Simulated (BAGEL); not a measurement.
# C4H3F (SMILES FC=C1C=C1): PBE0/6-31G(d) (density fitting with qzvpp-jkfit, spherical functions)

Aim: the energy change on altering one bond length of C4H3F at PBE0/6-31G* (density fitting with qzvpp-jkfit, spherical functions), from 2 runs. 

The calculation is run with BAGEL 1.2.2.

1 further run of the same task is left out (set aside as unsound or not needed).

### Step 1. The structure to begin with

The species is C4H3F (8 atoms), meant as a singlet with charge 0. As SMILES, `FC=C1C=C1`. Geometry: relaxed at GFN2-xTB.

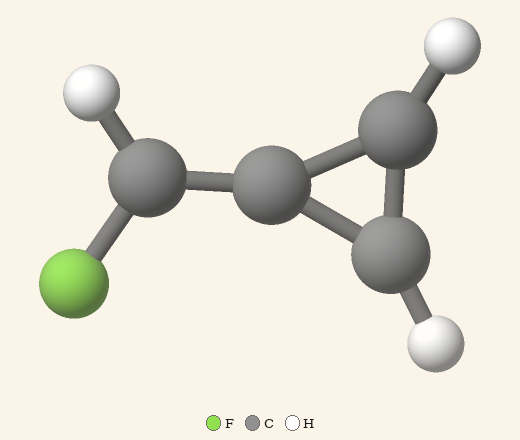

Viewed from a chosen angle; fluorine green, carbon grey, hydrogen white.

### Step 2. The energy at PBE0/6-31G(d) (density fitting with qzvpp-jkfit, spherical functions)

Input file job.json:

```json
{ "bagel": [

{
  "title": "molecule",
  "basis": "6-31gs.json",
  "df_basis": "qzvpp-jkfit",
  "angstrom": true,
  "geometry": [
    { "atom": "F", "xyz": [   -1.149720,    1.069900,    1.833800 ] },
    { "atom": "C", "xyz": [   -0.142360,    1.087190,    0.911680 ] },
    { "atom": "C", "xyz": [    0.014090,    0.106820,    0.063210 ] },
    { "atom": "C", "xyz": [    0.691620,   -0.551450,   -1.037450 ] },
    { "atom": "C", "xyz": [   -0.348830,   -1.175830,   -0.519340 ] },
    { "atom": "H", "xyz": [    0.461380,    1.975730,    0.988570 ] },
    { "atom": "H", "xyz": [    1.485380,   -0.506950,   -1.741700 ] },
    { "atom": "H", "xyz": [   -1.011570,   -2.005410,   -0.498770 ] }
  ]
},
{ "title": "ks", "xc_func": "pbe0", "charge": 0 },
{ "title": "print", "file": "orbitals.molden", "orbitals": true }

]}
```

The basis set 6-31G* is read from a file made from the Basis Set Exchange's data (not shown).

The run is started by

```sh
BAGEL_NUM_THREADS=1 BAGEL job.json > job.out
```

Output:

```text
* using 1 threads per process

  ===============================================================
  ===============================================================

  *** Geometry ***

  { "atom" : "F", "xyz" : [     -2.172656,      2.021818,      3.465380 ] },
  { "atom" : "C", "xyz" : [     -0.269021,      2.054491,      1.722826 ] },
  { "atom" : "C", "xyz" : [      0.026626,      0.201861,      0.119450 ] },
  { "atom" : "C", "xyz" : [      1.306972,     -1.042089,     -1.960496 ] },
  { "atom" : "C", "xyz" : [     -0.659193,     -2.221997,     -0.981410 ] },
  { "atom" : "H", "xyz" : [      0.871882,      3.733589,      1.868127 ] },
  { "atom" : "H", "xyz" : [      2.806961,     -0.957997,     -3.291336 ] },
  { "atom" : "H", "xyz" : [     -1.911590,     -3.789676,     -0.942539 ] },

  Number of auxiliary basis functions:      431

  Since a DF basis is specified, we compute 2- and 3-index integrals:
    o Being stored without compression. Storage requirement is 0.020 GB

  Number of basis functions:       76
  Number of electrons      :       36

    * METHOD: MOLECULE                             0.16

  *** Kohn-Sham DFT ***

    * Removing 14240 points whose weight is below 1.00e-10
    * Grid points: 105008

  === Nuclear Repulsion ===
   143.2477396210

       - DIIS with orbital gradients will be used.

  === KS iteration (pbe0 / 6-31gs.json) ===
      0       -220.49035896          0.15138346           0.27
      1       -178.22761017          0.18466050           0.26
      2       -168.90124210          0.19130096           0.26
      3       -225.83344185          0.22880970           0.26
      4       -246.94979973          0.10043471           0.27
      5       -252.72517728          0.04164457           0.27
      6       -253.35674644          0.02670908           0.27
      7       -253.50818254          0.01870427           0.27
      8       -253.64028039          0.00135085           0.27
      9       -253.64050870          0.00109352           0.27
     10       -253.64094457          0.00020540           0.27
     11       -253.64095596          0.00010761           0.27
     12       -253.64096006          0.00002009           0.27
     13       -253.64096018          0.00001045           0.27
     14       -253.64096023          0.00000379           0.27
     15       -253.64096023          0.00000149           0.27
     16       -253.64096023          0.00000098           0.26
     17       -253.64096023          0.00000042           0.26
     18       -253.64096023          0.00000021           0.26
     19       -253.64096023          0.00000003           0.26
     20       -253.64096023          0.00000002           0.26
     21       -253.64096023          0.00000000           0.26
    * SCF iteration converged.

    * Permanent dipole moment:
           (   -0.520681,     0.582213,     0.900269) a.u.

    * METHOD: KS                                   6.27

    * METHOD: PRINT                                0.01

  ===============================================================
```

It took 6.6 s on 1 thread of Arm Neoverse V2, shared host; peak memory 0.37 GiB.

### Step 3. The distorted shape

Input file dft.json:

```json
{ "bagel": [

{
  "title": "molecule",
  "basis": "6-31gs.json",
  "df_basis": "qzvpp-jkfit",
  "angstrom": true,
  "geometry": [
    { "atom": "F", "xyz": [   -1.874215,    0.003642,    1.741531 ] },
    { "atom": "C", "xyz": [   -0.866855,    0.020932,    0.819411 ] },
    { "atom": "C", "xyz": [   -0.710405,   -0.959438,   -0.029059 ] },
    { "atom": "C", "xyz": [   -0.032875,   -1.617708,   -1.129719 ] },
    { "atom": "C", "xyz": [   -1.073325,   -2.242088,   -0.611609 ] },
    { "atom": "H", "xyz": [    0.461380,    1.975730,    0.988570 ] },
    { "atom": "H", "xyz": [    0.760885,   -1.573208,   -1.833969 ] },
    { "atom": "H", "xyz": [   -1.736065,   -3.071668,   -0.591039 ] }
  ]
},
{ "title": "ks", "xc_func": "pbe0" },
{ "title": "print", "file": "orbitals.molden", "orbitals": true }

]}
```

The basis set 6-31G* is read from a file made from the Basis Set Exchange's data (not shown).

The run is started by

```sh
BAGEL_NUM_THREADS=1 BAGEL dft.json > dft.out
```

Output:

```text
* using 1 threads per process

  ===============================================================
  ===============================================================

  *** Geometry ***

  { "atom" : "F", "xyz" : [     -3.541753,      0.006882,      3.291017 ] },
  { "atom" : "C", "xyz" : [     -1.638119,      0.039556,      1.548462 ] },
  { "atom" : "C", "xyz" : [     -1.342471,     -1.813075,     -0.054914 ] },
  { "atom" : "C", "xyz" : [     -0.062125,     -3.057025,     -2.134860 ] },
  { "atom" : "C", "xyz" : [     -2.028290,     -4.236932,     -1.155774 ] },
  { "atom" : "H", "xyz" : [      0.871882,      3.733589,      1.868127 ] },
  { "atom" : "H", "xyz" : [      1.437864,     -2.972932,     -3.465699 ] },
  { "atom" : "H", "xyz" : [     -3.280687,     -5.804611,     -1.116902 ] },

  Number of auxiliary basis functions:      431

  Since a DF basis is specified, we compute 2- and 3-index integrals:
    o Being stored without compression. Storage requirement is 0.020 GB

  Number of basis functions:       76
  Number of electrons      :       36

    * METHOD: MOLECULE                             0.16

  *** Kohn-Sham DFT ***

    * Removing 13212 points whose weight is below 1.00e-10
    * Grid points: 106036

  === Nuclear Repulsion ===
   139.7889358987

       - DIIS with orbital gradients will be used.

  === KS iteration (pbe0 / 6-31gs.json) ===
      0       -220.05810732          0.15037494           0.28
      1       -187.78970645          0.18037366           0.27
      2       -167.34766954          0.18798036           0.28
      3       -219.34642976          0.23390385           0.29
      4       -242.03029597          0.13427258           0.27
      5       -250.95109768          0.06385728           0.26
      6       -251.22969189          0.06533612           0.27
      7       -232.03807660          0.15316719           0.28
      8       -253.18569395          0.02050780           0.28
      9       -253.30039219          0.01683586           0.27
     10       -253.42362803          0.00738200           0.27
     11       -253.44524510          0.00386030           0.26
     12       -253.44932060          0.00183758           0.26
     13       -253.45135519          0.00057314           0.27
     14       -253.45148054          0.00024657           0.26
     15       -253.45149964          0.00008390           0.27
     16       -253.45149992          0.00007192           0.27
     17       -253.45150195          0.00001749           0.26
     18       -253.45150198          0.00001184           0.26
     19       -253.45150202          0.00000944           0.26
     20       -253.45150206          0.00000192           0.26
     21       -253.45150207          0.00000127           0.26
     22       -253.45150207          0.00000069           0.26
     23       -253.45150207          0.00000006           0.26
     24       -253.45150207          0.00000002           0.26
     25       -253.45150207          0.00000003           0.26
     26       -253.45150207          0.00000001           0.26
    * SCF iteration converged.

    * Permanent dipole moment:
           (   -0.204149,     1.118152,     0.990992) a.u.

    * METHOD: KS                                   7.69

    * METHOD: PRINT                                0.01

  ===============================================================
```

It took 8.1 s on 1 thread of Arm Neoverse V2, shared host; peak memory 0.38 GiB.

### Step 4. Outcome

Level: PBE0/6-31G* (density fitting with qzvpp-jkfit, spherical functions).

```
                                                         quantity          value
                                        first shape: total energy  -253.64096 Eh
                                       first shape: dipole moment         3.03 D
                                         first shape: HOMO energy       -5.65 eV
                                         first shape: LUMO energy       -0.34 eV
                                       first shape: HOMO–LUMO gap        5.31 eV
                                    distorted shape: total energy  -253.45150 Eh
                                   distorted shape: dipole moment         3.83 D
                                     distorted shape: HOMO energy       -6.06 eV
                                     distorted shape: LUMO energy       -2.95 eV
                                   distorted shape: HOMO–LUMO gap        3.12 eV
energy change with the C2–H6 bond stretched from 1.077 to 2.369 Å       5.155 eV
```

In words: One bond (distorted shape) is far stretched, which a spin-restricted single reference describes badly; a broken-symmetry solution may lie lower. With the C2–H6 bond stretched from 1.077 to 2.369 Å the energy rises by 5.16 eV (119 kcal/mol). The first shape isn't relaxed at this level, so the change isn't measured from a minimum. A restricted reference can't describe the breaking bond well at this length.
